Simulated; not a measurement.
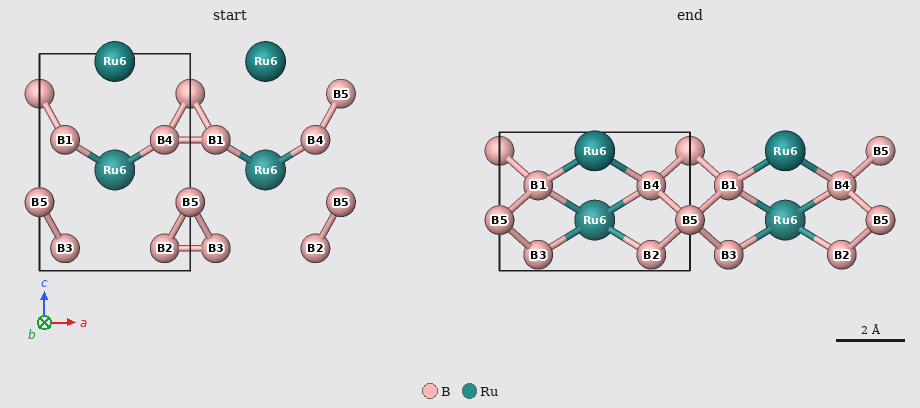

The structure of crystalline B₅Ru (a generated structure, set up in Amm2) (coarse preliminary run) before (left) and after (right) a relaxation, at one scale.

Style: ball-and-stick. Shown: the conventional cell (2 times the calculation's cell), repeated 2 × 1 × 1 with one cell outlined, along the b axis. Lengths and directions refer to the drawn axes.

The calculation used DFT PBE, scalar-relativistic, plane waves, PAW. Settings: plane-wave cutoff 420 eV; k-point mesh 4 × 6 × 6; occupations gaussian; smearing width 0.1 eV; no spin polarisation; cell and atoms relaxed; force threshold 0.04 eV/Å; at most 70 steps.

**What changed between the two?**

Over 13 accepted moves (17 points after the start) the energy falls by 1157 meV per atom. Largest force component: 7 eV/Å at the start, 0.0038 eV/Å at the end. The pressure goes from 55.99 to 0.12 GPa. The line search rejected the trial steps at points 9, 11 of the run, counted from 0. At 2 points the geometry stayed and the basis and grid were re-selected for the new cell (energy shift of 39.0 meV per atom at most each time). The atom that moves furthest relative to the cell is Ru6 (0.40 Å along −c). By element the largest moves are Ru 0.40 Å, B 0.20 Å. The drawn cell changes as follows: a 4.435 → 5.605 Å (+26.4 %), b 3.351 → 4.056 Å (+21.0 %), c 6.383 → 4.074 Å (−36.2 %); the volume changes by −2.4 %. Near-neighbour distances that change, for instance: B1–B3 3.193 → 2.037 Å, B1–B2 2.186 → 3.050 Å, B1–B4 1.504 → 2.277 Å, B1–B2 (another image) 2.318 → 3.049 Å. New near contacts form, among them: B1–Ru6 (2.84 → 2.20 Å), B2–Ru6 (2.84 → 2.20 Å), B3–Ru6 (2.84 → 2.20 Å), B4–Ru6 (2.84 → 2.20 Å). Near contacts open, among them: B1–B4 (1.50 → 2.28 Å), B2–B3 (1.50 → 2.28 Å). Among the angles between lasting bonds that change: B1–B5–B2 80.9° → 112.5°, B1–B5–B3 59.2° → 67.2°, B2–B4–B5 119.6° → 123.6°. Within 0.06 Å the space group is Amm2 at the start and P4/mmm at the end; at a tighter tolerance it can be lower.

Run time: the PBE cell relaxation behind this (6 atoms in its input) took 2.5 min (wall time) on one thread of Arm Neoverse N1, with a peak memory of 0.35 GiB. The command was `dft run input.yaml --threads 1 --pin off --max-ram 2560MiB --backend cpu --events-out ev --progress --plain --runs-dir out`. The host was shared with other jobs. The program was a development build.
